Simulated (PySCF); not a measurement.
## Geometry relaxation, with input and output: C2H3F3NSi (charge −1)

C2H3F3NSi, charge −1, computed with B3LYP-D3(BJ)/def2-SVP geometry optimisation from the GFN2-xTB point and Hessian, gas phase (PySCF 2.14.0).

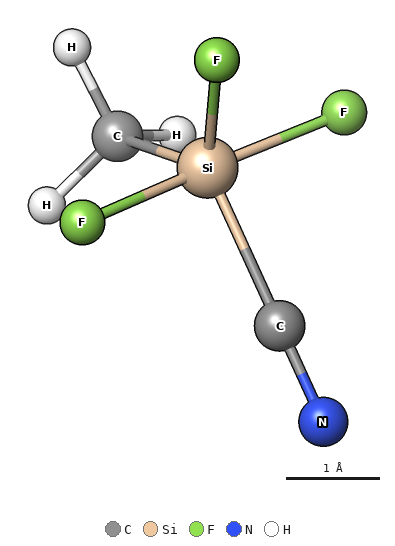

*The structure as given in the input (ball-and-stick view, seen at a tilt).*

Input file
```
{"job": {"xc": "B3LYP", "basis": "def2-SVP", "kind": "refine"}, "charge": -1, "multiplicity": 1}
C     -1.335643    -0.314308    -0.086079
Si     0.374380     0.494732     0.124559
F      0.486880     1.009572    -1.508928
F      0.464726     2.076528     0.537570
F      0.477610     0.145242     1.801805
C      1.853739    -0.647805    -0.169744
N      2.750249    -1.341858    -0.348131
H     -1.434349    -1.192446     0.543653
H     -2.117539     0.383869     0.197961
H     -1.511169    -0.608871    -1.115194
```

The first line tells a small driver script what to run in PySCF; the rest is the geometry in Å.

Launch command:
```bash
OMP_NUM_THREADS=1 python <driver script> task.json out
```

Log
```
step      E/eV     max force
  0    -19636.55298   1.9375
  1    -19636.63917   0.4753
  2    -19636.64067   0.2722
  3    -19636.64129   0.3952
  4    -19636.63847   0.2310
  5    -19636.64255   0.0925
  6    -19636.64280   0.2091
  7    -19636.64325   0.0230
  8    -19636.64331   0.0192
  9    -19636.64331   0.0045
```

Trajectory as extended XYZ (Å, eV, eV/Å), 10 frames, from step=0 to step=9
```
10
Properties=species:S:1:pos:R:3:forces:R:3 step=0 energy=-19636.55298
C    -1.3356   -0.3143   -0.0861    0.7690   0.0870  -0.0220
Si    0.3744    0.4947    0.1246   -0.6750  -0.0430  -0.0230
F     0.4869    1.0096   -1.5089    0.0210  -0.4610   0.0890
F     0.4647    2.0765    0.5376    0.0750   1.0120   0.2710
F     0.4776    0.1452    1.8018    0.0140  -0.3670  -0.3010
C     1.8537   -0.6478   -0.1697   -1.1920   1.0190   0.2630
N     2.7502   -1.3419   -0.3481    1.4990  -1.1880  -0.3090
H    -1.4343   -1.1924    0.5437   -0.0390  -0.4190   0.4100
H    -2.1175    0.3839    0.1980   -0.3940   0.4480   0.1930
H    -1.5112   -0.6089   -1.1152   -0.0790  -0.0860  -0.5720
10
Properties=species:S:1:pos:R:3:forces:R:3 step=1 energy=-19636.63917
C    -1.3501   -0.3036   -0.0844    0.0860  -0.0300   0.0330
Si    0.3610    0.4878    0.1255   -0.1230   0.0140   0.0430
F     0.4643    0.9418   -1.5121   -0.0210  -0.0040  -0.0030
F     0.4964    2.0883    0.5599   -0.0180   0.0310   0.0110
F     0.4602    0.0519    1.7705   -0.0160   0.0060  -0.0330
C     1.8978   -0.6115   -0.1703   -0.2350   0.2070   0.0580
N     2.8158   -1.2952   -0.3545    0.3770  -0.2790  -0.0770
H    -1.4836   -1.1568    0.5954    0.0050  -0.0360   0.0740
H    -2.1295    0.4355    0.1637   -0.0410   0.0880   0.0250
H    -1.5234   -0.6336   -1.1164   -0.0130   0.0020  -0.1310
10
Properties=species:S:1:pos:R:3:forces:R:3 step=2 energy=-19636.64067
C    -1.3606   -0.3001   -0.0821   -0.1760  -0.1100   0.1410
Si    0.3602    0.4668    0.1300   -0.0550   0.0570   0.0580
F     0.4507    0.9378   -1.5031   -0.0040  -0.0200  -0.0040
F     0.4842    2.0639    0.5846    0.0010  -0.0050   0.0000
F     0.4654    0.0058    1.7666    0.0160   0.0020  -0.0350
C     1.9246   -0.6036   -0.1839    0.0620  -0.0320  -0.0120
N     2.8635   -1.2623   -0.3807   -0.0410   0.0260   0.0100
H    -1.5439   -1.1063    0.6572    0.0330   0.1940  -0.1880
H    -2.1241    0.4903    0.0935    0.1750  -0.1600  -0.0580
H    -1.5112   -0.6875   -1.1047   -0.0100   0.0490   0.0880
10
Properties=species:S:1:pos:R:3:forces:R:3 step=3 energy=-19636.64129
C    -1.3624   -0.3003   -0.0812    0.0060   0.0440  -0.1000
Si    0.3589    0.4633    0.1228    0.0050   0.0610  -0.1210
F     0.4586    0.9030   -1.5192    0.0340  -0.0070   0.0250
F     0.4588    2.0702    0.5495    0.0240  -0.0150  -0.0070
F     0.4602    0.0316    1.7607    0.0150  -0.0460   0.0890
C     1.9382   -0.6093   -0.1652    0.2440  -0.1680  -0.0600
N     2.8801   -1.2729   -0.3476   -0.3160   0.2280   0.0660
H    -1.5157   -1.1508    0.5954   -0.0270  -0.0850   0.0610
H    -2.1080    0.4716    0.1842    0.0070   0.0010   0.0190
H    -1.5598   -0.6018   -1.1219    0.0080  -0.0140   0.0290
10
Properties=species:S:1:pos:R:3:forces:R:3 step=4 energy=-19636.63847
C    -1.3424   -0.3125   -0.0835    0.1660   0.1070  -0.1060
Si    0.3564    0.4980    0.1337    0.0520  -0.1420  -0.0220
F     0.4550    0.9576   -1.5002   -0.0150   0.0490  -0.0330
F     0.4718    2.0983    0.5771   -0.0260   0.0030  -0.0010
F     0.4737    0.0513    1.7716   -0.0300   0.0270   0.0240
C     1.8981   -0.6087   -0.1787   -0.1110   0.0940   0.0330
N     2.7957   -1.3207   -0.3720    0.1560  -0.0870  -0.0330
H    -1.4890   -1.1382    0.6185   -0.0330  -0.1680   0.1550
H    -2.1136    0.4423    0.1243   -0.1650   0.1380   0.0490
H    -1.4968   -0.6629   -1.1132    0.0060  -0.0210  -0.0660
10
Properties=species:S:1:pos:R:3:forces:R:3 step=5 energy=-19636.64255
C    -1.3682   -0.3000   -0.0829   -0.0290  -0.0250   0.0150
Si    0.3574    0.4598    0.1146    0.0460   0.0220   0.0730
F     0.4538    0.9002   -1.5273   -0.0060  -0.0230   0.0230
F     0.4975    2.0611    0.5451   -0.0190   0.0070   0.0050
F     0.4455    0.0184    1.7603    0.0040   0.0090  -0.0830
C     1.9417   -0.5970   -0.1640    0.0320  -0.0560  -0.0090
N     2.8883   -1.2522   -0.3358   -0.0720   0.0570   0.0110
H    -1.5218   -1.1541    0.5962    0.0160   0.0300  -0.0180
H    -2.1122    0.4720    0.1917    0.0310  -0.0230  -0.0090
H    -1.5732   -0.6035   -1.1205   -0.0040   0.0030  -0.0080
10
Properties=species:S:1:pos:R:3:forces:R:3 step=6 energy=-19636.64280
C    -1.3551   -0.3035   -0.0834    0.0170  -0.0300   0.0480
Si    0.3604    0.4748    0.1237   -0.0430  -0.0210   0.0270
F     0.4642    0.9277   -1.5125   -0.0110   0.0100  -0.0230
F     0.4657    2.0770    0.5622    0.0060   0.0090   0.0060
F     0.4655    0.0309    1.7640   -0.0020   0.0100   0.0010
C     1.9203   -0.6072   -0.1729   -0.1300   0.1050   0.0320
N     2.8468   -1.2831   -0.3573    0.1720  -0.1140  -0.0340
H    -1.5114   -1.1420    0.6138    0.0110   0.0190  -0.0170
H    -2.1112    0.4658    0.1556   -0.0130   0.0180   0.0000
H    -1.5361   -0.6357   -1.1158   -0.0070  -0.0070  -0.0380
10
Properties=species:S:1:pos:R:3:forces:R:3 step=7 energy=-19636.64325
C    -1.3595   -0.3034   -0.0833    0.0040   0.0050  -0.0030
Si    0.3584    0.4698    0.1226    0.0060  -0.0030  -0.0220
F     0.4580    0.9166   -1.5167    0.0000   0.0040   0.0030
F     0.4775    2.0725    0.5565   -0.0050   0.0010   0.0000
F     0.4582    0.0290    1.7629   -0.0030  -0.0050   0.0170
C     1.9271   -0.6052   -0.1689    0.0060   0.0000  -0.0030
N     2.8623   -1.2727   -0.3513   -0.0030   0.0080   0.0020
H    -1.5142   -1.1467    0.6064   -0.0010  -0.0100   0.0060
H    -2.1102    0.4681    0.1681   -0.0060   0.0010   0.0030
H    -1.5488   -0.6233   -1.1190    0.0020  -0.0020  -0.0030
10
Properties=species:S:1:pos:R:3:forces:R:3 step=8 energy=-19636.64331
C    -1.3607   -0.3024   -0.0832   -0.0030  -0.0020  -0.0050
Si    0.3589    0.4679    0.1203   -0.0050  -0.0010   0.0150
F     0.4597    0.9136   -1.5188    0.0000   0.0010  -0.0030
F     0.4752    2.0708    0.5539    0.0000   0.0000   0.0020
F     0.4573    0.0270    1.7620    0.0010   0.0020  -0.0100
C     1.9296   -0.6051   -0.1683    0.0130  -0.0060  -0.0010
N     2.8672   -1.2702   -0.3474   -0.0130   0.0140   0.0020
H    -1.5145   -1.1483    0.6041    0.0020  -0.0020  -0.0010
H    -2.1095    0.4694    0.1746    0.0040  -0.0060  -0.0010
H    -1.5545   -0.6180   -1.1196    0.0010   0.0000   0.0030
10
Properties=species:S:1:pos:R:3:forces:R:3 step=9 energy=-19636.64331
C    -1.3605   -0.3026   -0.0833   -0.0010  -0.0030   0.0000
Si    0.3587    0.4682    0.1208   -0.0010   0.0020   0.0000
F     0.4593    0.9140   -1.5186   -0.0010   0.0000   0.0020
F     0.4769    2.0712    0.5542   -0.0030   0.0000   0.0020
F     0.4569    0.0277    1.7621    0.0000  -0.0010   0.0000
C     1.9291   -0.6048   -0.1682    0.0000   0.0020   0.0000
N     2.8660   -1.2705   -0.3480    0.0020   0.0040   0.0000
H    -1.5140   -1.1485    0.6042    0.0020  -0.0010  -0.0020
H    -2.1097    0.4687    0.1740    0.0010  -0.0040   0.0000
H    -1.5536   -0.6187   -1.1196    0.0010  -0.0010   0.0000
```

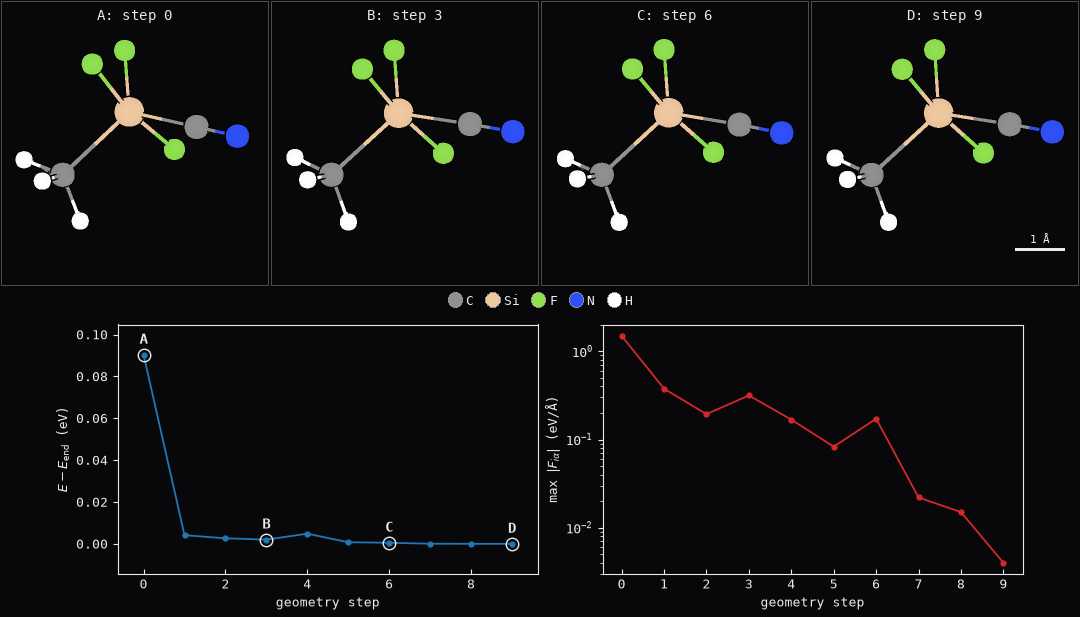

*Frames of the relaxation (ball-and-stick view, seen at a tilt) above the curves, on which the letters mark them (steps are counted from 0).*

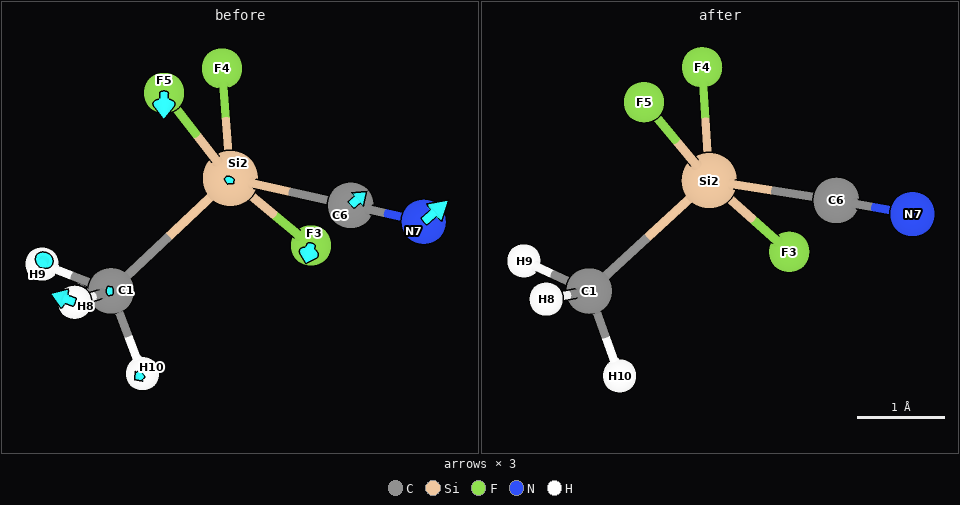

*Before (left) and after (right) the relaxation, at one scale (ball-and-stick view, seen at a tilt). The teal arrows give the displacements, magnified 3 times.*

The energy falls by 0.090 eV in 9 geometry steps. Largest force component: 1.5 eV/Å at the start, 0.004 eV/Å at the end. N7 moves most after the best rigid fit: 0.14 Å. By element the largest moves are N 0.14 Å, F 0.13 Å, H 0.11 Å, C 0.09 Å, Si 0.03 Å. Among the contacts that change: Si2–C6 1.892 → 1.924 Å, Si2–F4 1.637 → 1.665 Å, C1–H9 1.086 → 1.106 Å, C1–H10 1.085 → 1.101 Å. Among the angles that change: C1–Si2–C6 115.4° → 119.8°, F4–Si2–C6 125.4° → 121.2°, F3–Si2–F4 86.9° → 89.7°. (Atoms are counted from 1 in the order of the input.)

Results in brief

```tsv
quantity	value
outcome	converged
total energy	−721.633337 hartree
hardware	1 CPU thread, shared host
wall time	82 s
peak memory	0.56 GiB
```

Hardware used: one thread of Intel Xeon Platinum 8488C. The machine was shared with other jobs.
